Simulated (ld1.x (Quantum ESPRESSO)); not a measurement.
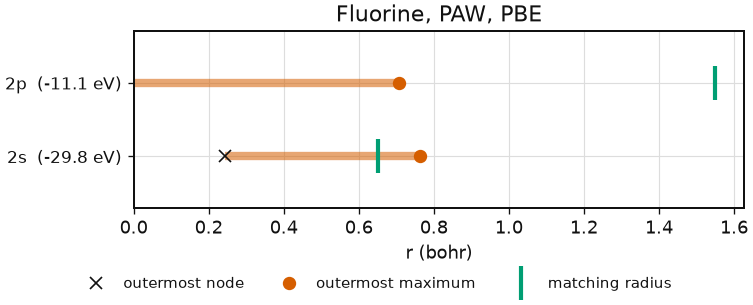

**Figure 1.** Outer shells of the all-electron reference atom: each bar runs from the outermost node (or the nucleus) to the outermost maximum of u(r); the tick is the radius chosen for the pseudo-wave. Shells without a tick have no pseudo-wave of their own. Levels, nodes and maxima are from ld1.x, non-relativistic.

- Radii against the shells: 2s: 0.65 bohr, between node and maximum; 2p: 1.55 bohr, outside the maximum. The s channel couldn't be tested for ghost states or cutoffs, since the overlap operator isn't positive definite there.

Run report: F, pseudopotential generation

- system: fluorine (F, Z = 9), core [He], reference valence 2s2 2p5, valence charge 7.
- method: PAW potential, PBE, non-relativistic, made with ld1.x (Quantum ESPRESSO) 7.5

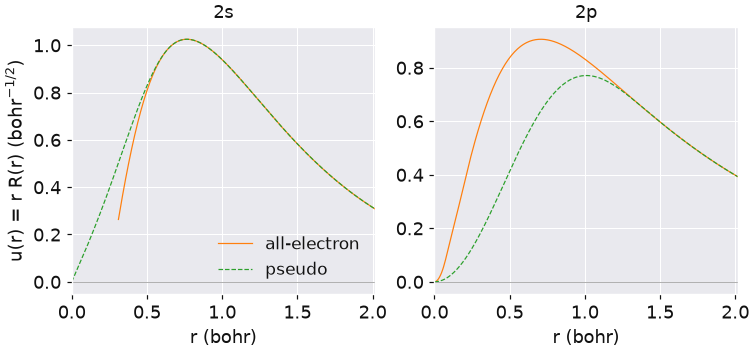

**Figure 2.** Pseudo-waves (dashed) against the all-electron radial functions (solid). The innermost oscillations of some all-electron curves aren't drawn. Reference configuration 2s2 2p5.

- Matching radii: 2s at 0.65 bohr; 2p at 1.55 bohr. The curves merge smoothly, so the plot gives these only roughly.
- Nodes of the pseudo-waves: 2s has no node; 2p has no node. The potential isn't sound: its overlap operator has a negative eigenvalue, -1.9.

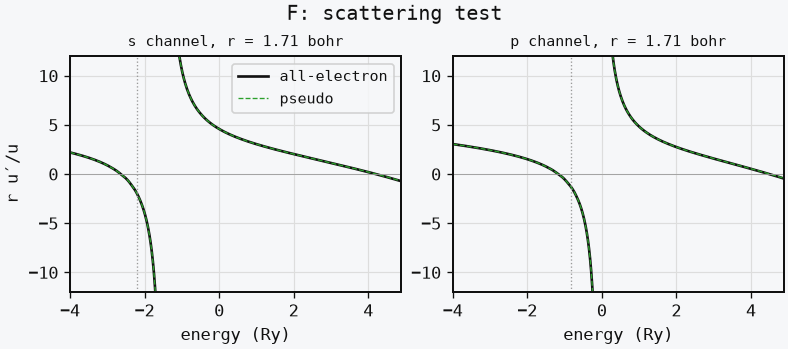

**Figure 3.** Logarithmic derivatives r u′/u at the test radius against energy, all-electron atom (solid) and pseudo-atom (dashed). Here u = r R(r). The dotted line marks the reference energy of the channel.

- Zeros of the logarithmic derivative: s: all-electron -2.6 and 4.2 Ry, pseudo -2.6 and 4.2 Ry; p: all-electron -1.2 and 4.5 Ry, pseudo -1.2 and 4.5 Ry.
- Poles, where the radial function vanishes at the test radius: s: all-electron at -1.5 Ry, pseudo at -1.5 Ry; p: all-electron at -0.0 Ry, pseudo at -0.0 Ry.

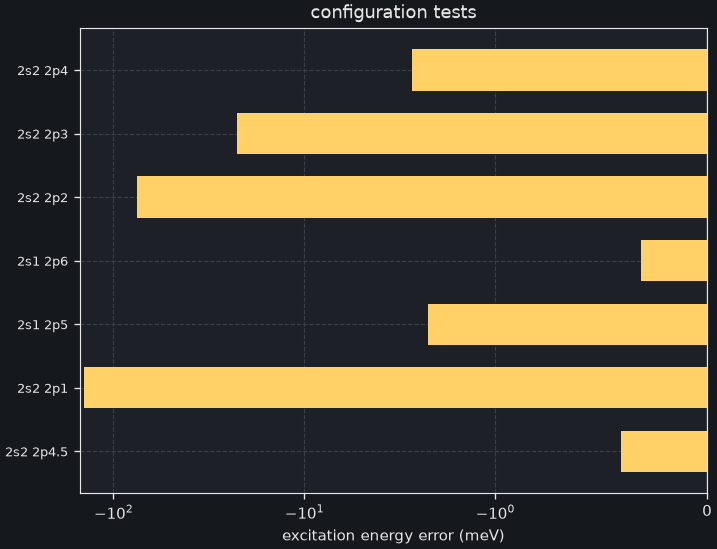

**Figure 4.** Errors, all-electron minus pseudo, of the energies of valence configurations relative to the unpolarised reference 2s2 2p5.

- Worst configuration: 2s2 2p1 (charge +4): the error is -143 meV on an all-electron energy of +204.24 eV relative to the reference, or 0.07 %.
- Configurations within 10 meV and within 50 meV: 4 and 5 of 7.
- Errors in meV: 2s2 2p4: -2.7; 2s2 2p3: -23; 2s2 2p2: -75; 2s1 2p6: -0.3; 2s1 2p5: -2.3; 2s2 2p1: -143; 2s2 2p4.5: -0.4.

Input and output of the run follow.

The input:
```
 &input
   title='F', zed=9., rel=0, dft='PBE', iswitch=3,
   config='[He] 2s2 2p5',
   nld=2, rlderiv=1.70, eminld=-4.0, emaxld=5.0, deld=0.02
 /
 &inputp
   pseudotype=3, lpaw=.true., tm=.true., lloc=-1, rcloc=1.55,
   nlcc=.true., new_core_ps=.true.,
   which_augfun='PSQ', rmatch_augfun=0.45,
   file_pseudopw='F.UPF', file_wfcaegen='ae.wfc', file_wfcncgen='nc.wfc', file_beta='beta', file_chi='chi', file_wfcusgen='us.wfc'
 /
4
2S  1  0   2.00   0.00  0.45  0.65  0.0
2S  1  0   0.00  -1.15  0.45  0.65  0.0
2P  2  1   5.00   0.00  1.40  1.55  0.0
2P  2  1   0.00   0.80  1.40  1.55  0.0
 &test
   configts(1)='2s2 2p5'
 /
```

Input of the test run:
```
 &input
   title='F', zed=9., rel=0, dft='PBE', iswitch=2,
   config='[He] 2s2 2p5'
 /
 &test
   file_pseudo='F.UPF', nconf=8,
   configts(1)='2s2 2p5',
   configts(2)='2s2 2p4',
   configts(3)='2s2 2p3',
   configts(4)='2s2 2p2',
   configts(5)='2s1 2p6',
   configts(6)='2s1 2p5',
   configts(7)='2s2 2p1',
   configts(8)='2s2 2p4.5'
 /
```

Run as:
```bash
ld1.x < F.in > F.out
```

The program's output:
```
     Program LD1 v.7.5
     --------------------------- All-electron run ----------------------------

     F

     atomic number is  9.00
     dft =PBE   lsd =0 sic =0 latt =0  beta=0.20 tr2=1.0E-14
     Exchange-correlation= PBE
                           (   1   4   3   4   0   0   0)
     mesh =1105 r(mesh) =  99.76081 a.u. xmin = -7.00 dx = 0.01250
     1 Ry =  13.60569312 eV

     n l     nl                  e(Ry)          e(Ha)          e(eV)
     1 0     1S 1( 2.00)       -48.7034       -24.3517      -662.6437
     2 0     2S 1( 2.00)        -2.1917        -1.0959       -29.8198
     2 1     2P 1( 5.00)        -0.8174        -0.4087       -11.1215

     final scf error:  8.6E-16 reached in  35 iterations

     Etot =    -199.302160 Ry,     -99.651080 Ha,   -2711.644032 eV

     Ekin =     198.789712 Ry,      99.394856 Ha,    2704.671813 eV
     Encl =    -476.948693 Ry,    -238.474346 Ha,   -6489.217549 eV
     Eh   =      99.262090 Ry,      49.631045 Ha,    1350.529533 eV
     Exc  =     -20.405269 Ry,     -10.202635 Ha,    -277.627828 eV

     normalization and overlap integrals

     s(1S/1S) =  1.000000  <r> =   0.1765  <r2> =    0.0421  r(max) =   0.1139
     s(2S/2S) =  1.000000  <r> =   1.0049  <r2> =    1.2317  r(max) =   0.7617
     s(2P/2P) =  1.000000  <r> =   1.1050  <r2> =    1.6382  r(max) =   0.7066

     ------------------------ End of All-electron run ------------------------

     --------------------- Generating PAW atomic setup --------------------

      Generating local potential from pseudized AE potential:
      Matching radius rcloc =   1.5500

      Local pseudo, rcloc= 1.534 Estimated cut-off energy=    10.58 Ry

      Computing core charge for nlcc:

       r > 0.28 : true rho core
      Core charge pseudized with two Bessel functions
      Integrated core pseudo-charge :   1.45
      Wfc-us  2S rcutus= 0.656  Estimated cut-off energy=    99.66 Ry
      Wfc-us  2S rcutus= 0.656  Estimated cut-off energy=   101.15 Ry
      Wfc-us  2P rcutus= 1.534  Estimated cut-off energy=    33.88 Ry
      Wfc-us  2P rcutus= 1.534  Estimated cut-off energy=    59.19 Ry

     Required augmentation: PSQ   radius:    0.450000

     Q pseudized with Bessel functions
     Expected ecutrho=    1158.2440 due to l1=  1   l2=  1

     Estimated PAW energy =  -59.031342 Ryd

     The PAW screened D coefficients
    -0.60538    -0.57650     0.00000     0.00000
    -0.57650    -0.54850     0.00000     0.00000
     0.00000     0.00000    -1.49774    -0.97493
     0.00000     0.00000    -0.97493    -0.89830

     The PAW descreened D coefficients (US)
    -0.65135    -0.62989     0.00000     0.00000
    -0.62989    -0.61006     0.00000     0.00000
     0.00000     0.00000     0.14748    -0.04562
     0.00000     0.00000    -0.04562    -0.41823

     ------------------- End of pseudopotential generation -------------------

     --------------------------- All-electron run ----------------------------

     F

     atomic number is  9.00
     dft = SLA  PW   PBX  PBC   lsd =0 sic =0 latt =0  beta=0.20 tr2=1.0E-14
     Exchange-correlation=  SLA  PW   PBX  PBC
                           (   1   4   3   4   0   0   0)
     mesh =1105 r(mesh) =  99.76081 a.u. xmin = -7.00 dx = 0.01250
     1 Ry =  13.60569312 eV

     n l     nl                  e(Ry)          e(Ha)          e(eV)
     1 0     1S 1( 2.00)       -48.7034       -24.3517      -662.6437
     2 0     2S 1( 2.00)        -2.1917        -1.0959       -29.8198
     2 1     2P 1( 5.00)        -0.8174        -0.4087       -11.1215

     final scf error:  8.6E-16 reached in  35 iterations

     Etot =    -199.302160 Ry,     -99.651080 Ha,   -2711.644032 eV

     Ekin =     198.789712 Ry,      99.394856 Ha,    2704.671813 eV
     Encl =    -476.948693 Ry,    -238.474346 Ha,   -6489.217549 eV
     Eh   =      99.262090 Ry,      49.631045 Ha,    1350.529533 eV
     Exc  =     -20.405269 Ry,     -10.202635 Ha,    -277.627828 eV

     normalization and overlap integrals

     s(1S/1S) =  1.000000  <r> =   0.1765  <r2> =    0.0421  r(max) =   0.1139
     s(2S/2S) =  1.000000  <r> =   1.0049  <r2> =    1.2317  r(max) =   0.7617
     s(2P/2P) =  1.000000  <r> =   1.1050  <r2> =    1.6382  r(max) =   0.7066

     ------------------------ End of All-electron run ------------------------

     Computing logarithmic derivative in   1.70582
     Computing logarithmic derivative in   1.70582
     Computing the partial wave expansion
     R is outside the sphere for l=    0 j= 0.00
     R is outside the sphere for l=    0 j= 0.00
     R is outside the sphere for l=    1 j= 0.00
     R is outside the sphere for l=    1 j= 0.00

     ---------------------- Testing the pseudopotential ----------------------

     F

     atomic number is  9.00   valence charge is  7.00
     dft = SLA  PW   PBX  PBC   lsd =0 sic =0 latt =0  beta=0.20 tr2=1.0E-14
     mesh =1105 r(mesh) =  99.76081 xmin = -7.00 dx = 0.01250

     n l     nl             e AE (Ry)        e PS (Ry)    De AE-PS (Ry)
     1 0     2S   1( 2.00)       -2.19171       -2.19171        0.00000
     2 1     2P   1( 5.00)       -0.81742       -0.81742        0.00000

     eps = 8.3E-15  iter =  1

     Etot =    -199.302160 Ry,     -99.651080 Ha,   -2711.644032 eV
     Etotps =   -59.031342 Ry,     -29.515671 Ha,    -803.162323 eV

     Ekin =      50.319810 Ry,      25.159905 Ha,     684.635891 eV
     Encl =    -131.379829 Ry,     -65.689914 Ha,   -1787.513632 eV
     Ehrt =      42.433946 Ry,      21.216973 Ha,     577.343246 eV
     Ecxc =     -20.405269 Ry,     -10.202635 Ha,    -277.627829 eV
     (Ecc =      -5.700012 Ry,      -2.850006 Ha,     -77.552608 eV)

     ---------------------- End of pseudopotential test ----------------------
```

Output of the test run (extracts):
```
     ---------------------- Testing the pseudopotential ----------------------

     F

     atomic number is  9.00   valence charge is  7.00
     dft =SLA  PW   PBX  PBC   lsd =0 sic =0 latt =0  beta=0.20 tr2=1.0E-14
     mesh =1105 r(mesh) =  99.76081 xmin = -7.00 dx = 0.01250

     n l     nl             e AE (Ry)        e PS (Ry)    De AE-PS (Ry)
     1 0     2S   1( 2.00)       -2.19171       -2.19171        0.00000
     2 1     2P   1( 5.00)       -0.81742       -0.81742        0.00000

     eps = 8.3E-15  iter =  1

     Etot =    -199.302160 Ry,     -99.651080 Ha,   -2711.644032 eV
     Etotps =   -59.031342 Ry,     -29.515671 Ha,    -803.162323 eV

     Ekin =      50.319810 Ry,      25.159905 Ha,     684.635891 eV
     Encl =    -131.379829 Ry,     -65.689914 Ha,   -1787.513632 eV
     Ehrt =      42.433946 Ry,      21.216973 Ha,     577.343246 eV
     Ecxc =     -20.405269 Ry,     -10.202635 Ha,    -277.627829 eV
     (Ecc =      -5.700012 Ry,      -2.850006 Ha,     -77.552608 eV)

     ---------------------- End of pseudopotential test ----------------------

     ---------------------- Testing the pseudopotential ----------------------

     F

     atomic number is  9.00   valence charge is  7.00
     dft =SLA  PW   PBX  PBC   lsd =0 sic =0 latt =0  beta=0.20 tr2=1.0E-14
     mesh =1105 r(mesh) =  99.76081 xmin = -7.00 dx = 0.01250

     n l     nl             e AE (Ry)        e PS (Ry)    De AE-PS (Ry)
     1 0     2S   1( 2.00)       -3.47653       -3.47705        0.00052
     2 1     2P   1( 4.00)       -2.08137       -2.08195        0.00058

     eps = 2.7E-17  iter =  9

     Etot =    -197.876168 Ry,     -98.938084 Ha,   -2692.242419 eV
     Etotps =   -57.605150 Ry,     -28.802575 Ha,    -783.757995 eV
     dEtot_ae =       1.425992 Ry
     dEtot_ps =       1.426192 Ry,   Delta E=      -0.000200 Ry

     Ekin =      48.947628 Ry,      24.473814 Ha,     665.966406 eV
     Encl =    -121.050526 Ry,     -60.525263 Ha,   -1646.976307 eV
     Ehrt =      33.888995 Ry,      16.944497 Ha,     461.083261 eV
     Ecxc =     -19.391247 Ry,      -9.695623 Ha,    -263.831354 eV
     (Ecc =      -5.700012 Ry,      -2.850006 Ha,     -77.552608 eV)

     ---------------------- End of pseudopotential test ----------------------

     ---------------------- Testing the pseudopotential ----------------------

     F

     atomic number is  9.00   valence charge is  7.00
     dft =SLA  PW   PBX  PBC   lsd =0 sic =0 latt =0  beta=0.20 tr2=1.0E-14
     mesh =1105 r(mesh) =  99.76081 xmin = -7.00 dx = 0.01250

     n l     nl             e AE (Ry)        e PS (Ry)    De AE-PS (Ry)
     1 0     2S   1( 2.00)       -4.99000       -4.99253        0.00253
     2 1     2P   1( 3.00)       -3.60211       -3.60467        0.00257

     eps = 9.9E-17  iter =  9

     Etot =    -195.054202 Ry,     -97.527101 Ha,   -2653.847612 eV
     Etotps =   -54.781729 Ry,     -27.390865 Ha,    -745.343399 eV
     dEtot_ae =       4.247959 Ry
     dEtot_ps =       4.249612 Ry,   Delta E=      -0.001654 Ry

     Ekin =      46.198758 Ry,      23.099379 Ha,     628.566124 eV
     Encl =    -108.017094 Ry,     -54.008547 Ha,   -1469.647427 eV
     Ehrt =      25.180770 Ry,      12.590385 Ha,     342.601829 eV
     Ecxc =     -18.144164 Ry,      -9.072082 Ha,    -246.863925 eV
     (Ecc =      -5.700012 Ry,      -2.850006 Ha,     -77.552608 eV)

     ---------------------- End of pseudopotential test ----------------------

     ---------------------- Testing the pseudopotential ----------------------

     F

     atomic number is  9.00   valence charge is  7.00
     dft =SLA  PW   PBX  PBC   lsd =0 sic =0 latt =0  beta=0.20 tr2=1.0E-14
     mesh =1105 r(mesh) =  99.76081 xmin = -7.00 dx = 0.01250

     n l     nl             e AE (Ry)        e PS (Ry)    De AE-PS (Ry)
     1 0     2S   1( 2.00)       -6.69508       -6.70106        0.00598  !
     2 1     2P   1( 2.00)       -5.34772       -5.35278        0.00506  !

     eps = 1.3E-16  iter = 12

     Etot =    -190.597057 Ry,     -95.298529 Ha,   -2593.205069 eV
     Etotps =   -50.320694 Ry,     -25.160347 Ha,    -684.647926 eV
     dEtot_ae =       8.705103 Ry
     dEtot_ps =       8.710647 Ry,   Delta E=      -0.005544 Ry

     Ekin =      41.897853 Ry,      20.948926 Ha,     570.049329 eV
     Encl =     -92.502234 Ry,     -46.251117 Ha,   -1258.557006 eV
     Ehrt =      17.008398 Ry,       8.504199 Ha,     231.411044 eV
     Ecxc =     -16.724712 Ry,      -8.362356 Ha,    -227.551293 eV
     (Ecc =      -5.700012 Ry,      -2.850006 Ha,     -77.552608 eV)

     ---------------------- End of pseudopotential test ----------------------

     ---------------------- Testing the pseudopotential ----------------------

     F

     atomic number is  9.00   valence charge is  7.00
     dft =SLA  PW   PBX  PBC   lsd =0 sic =0 latt =0  beta=0.20 tr2=1.0E-14
     mesh =1105 r(mesh) =  99.76081 xmin = -7.00 dx = 0.01250

     n l     nl             e AE (Ry)        e PS (Ry)    De AE-PS (Ry)
     1 0     2S   1( 1.00)       -2.22651       -2.22654        0.00003
     2 1     2P   1( 6.00)       -0.84851       -0.84848       -0.00003

     eps = 7.4E-15  iter =  7

     Etot =    -197.925981 Ry,     -98.962990 Ha,   -2692.920157 eV
     Etotps =   -57.655140 Ry,     -28.827570 Ha,    -784.438141 eV
     dEtot_ae =       1.376179 Ry
     dEtot_ps =       1.376202 Ry,   Delta E=      -0.000023 Ry

     Ekin =      48.905729 Ry,      24.452865 Ha,     665.396347 eV
     Encl =    -128.496235 Ry,     -64.248118 Ha,   -1748.280342 eV
     Ehrt =      42.184835 Ry,      21.092417 Ha,     573.953918 eV
     Ecxc =     -20.249469 Ry,     -10.124735 Ha,    -275.508064 eV
     (Ecc =      -5.700012 Ry,      -2.850006 Ha,     -77.552608 eV)

     ---------------------- End of pseudopotential test ----------------------

     ---------------------- Testing the pseudopotential ----------------------

     F

     atomic number is  9.00   valence charge is  7.00
     dft =SLA  PW   PBX  PBC   lsd =0 sic =0 latt =0  beta=0.20 tr2=1.0E-14
     mesh =1105 r(mesh) =  99.76081 xmin = -7.00 dx = 0.01250

     n l     nl             e AE (Ry)        e PS (Ry)    De AE-PS (Ry)
     1 0     2S   1( 1.00)       -3.48851       -3.48903        0.00051
     2 1     2P   1( 5.00)       -2.08991       -2.09041        0.00051

     eps = 9.6E-17  iter =  9

     Etot =    -196.479257 Ry,     -98.239628 Ha,   -2673.236473 eV
     Etotps =   -56.208272 Ry,     -28.104136 Ha,    -764.752504 eV
     dEtot_ae =       2.822903 Ry
     dEtot_ps =       2.823070 Ry,   Delta E=      -0.000166 Ry

     Ekin =      47.467705 Ry,      23.733853 Ha,     645.831030 eV
     Encl =    -118.231506 Ry,     -59.115753 Ha,   -1608.621582 eV
     Ehrt =      33.812783 Ry,      16.906392 Ha,     460.046349 eV
     Ecxc =     -19.257255 Ry,      -9.628627 Ha,    -262.008300 eV
     (Ecc =      -5.700012 Ry,      -2.850006 Ha,     -77.552608 eV)

     ---------------------- End of pseudopotential test ----------------------

     ---------------------- Testing the pseudopotential ----------------------

     F

     atomic number is  9.00   valence charge is  7.00
     dft =SLA  PW   PBX  PBC   lsd =0 sic =0 latt =0  beta=0.20 tr2=1.0E-14
     mesh =1105 r(mesh) =  99.76081 xmin = -7.00 dx = 0.01250

     n l     nl             e AE (Ry)        e PS (Ry)    De AE-PS (Ry)
     1 0     2S   1( 2.00)       -8.56755       -8.57595        0.00840  !
     2 1     2P   1( 1.00)       -7.29651       -7.30020        0.00369

     eps = 1.2E-15  iter = 10

     Etot =    -184.290990 Ry,     -92.145495 Ha,   -2507.406651 eV
     Etotps =   -44.009643 Ry,     -22.004821 Ha,    -598.781697 eV
     dEtot_ae =      15.011171 Ry
     dEtot_ps =      15.021699 Ry,   Delta E=      -0.010528 Ry

     Ekin =      35.943687 Ry,      17.971843 Ha,     489.038774 eV
     Encl =     -74.703710 Ry,     -37.351855 Ha,   -1016.395753 eV
     Ehrt =       9.941496 Ry,       4.970748 Ha,     135.260944 eV
     Ecxc =     -15.191116 Ry,      -7.595558 Ha,    -206.685661 eV
     (Ecc =      -5.700012 Ry,      -2.850006 Ha,     -77.552608 eV)

     ---------------------- End of pseudopotential test ----------------------

     ---------------------- Testing the pseudopotential ----------------------

     F

     atomic number is  9.00   valence charge is  7.00
     dft =SLA  PW   PBX  PBC   lsd =0 sic =0 latt =0  beta=0.20 tr2=1.0E-14
     mesh =1105 r(mesh) =  99.76081 xmin = -7.00 dx = 0.01250

     n l     nl             e AE (Ry)        e PS (Ry)    De AE-PS (Ry)
     1 0     2S   1( 2.00)       -2.80207       -2.80220        0.00013
     2 1     2P   1( 4.50)       -1.41432       -1.41447        0.00015

     eps = 6.7E-16  iter =  9

     Etot =    -198.747331 Ry,     -99.373666 Ha,   -2704.095197 eV
     Etotps =   -58.476483 Ry,     -29.238241 Ha,    -795.613077 eV
     dEtot_ae =       0.554829 Ry
     dEtot_ps =       0.554859 Ry,   Delta E=      -0.000030 Ry

     Ekin =      49.791563 Ry,      24.895781 Ha,     677.448725 eV
     Encl =    -126.571853 Ry,     -63.285926 Ha,   -1722.097787 eV
     Ehrt =      38.235733 Ry,      19.117866 Ha,     520.223647 eV
     Ecxc =     -19.931926 Ry,      -9.965963 Ha,    -271.187662 eV
     (Ecc =      -5.700012 Ry,      -2.850006 Ha,     -77.552608 eV)

     ---------------------- End of pseudopotential test ----------------------
```

Results in brief:

- outcome: generated, but the overlap operator is not positive, so unusable
- largest excitation error: -143 meV (all-electron minus pseudo) for 2s2 2p1, out of 7 test configurations
- lowest eigenvalue of the overlap operator S in a Bessel basis (separate test): -1.9 (s channel); it is negative, so in a basis up to 400 Ry S is not positive definite
- density cutoff estimated by the generator: 1158 Ry
- range over which the phases arctan(r u′/u) at the test radius agree within 0.05 rad (a looser test near the poles than one of phase shifts): s: over the whole range computed; p: over the whole range computed
- hardware: 1 CPU thread, shared host
- wall time: 2.9 s

Remarks:

The s channel couldn't be tested for ghost states or cutoffs, since the overlap operator isn't positive definite there.
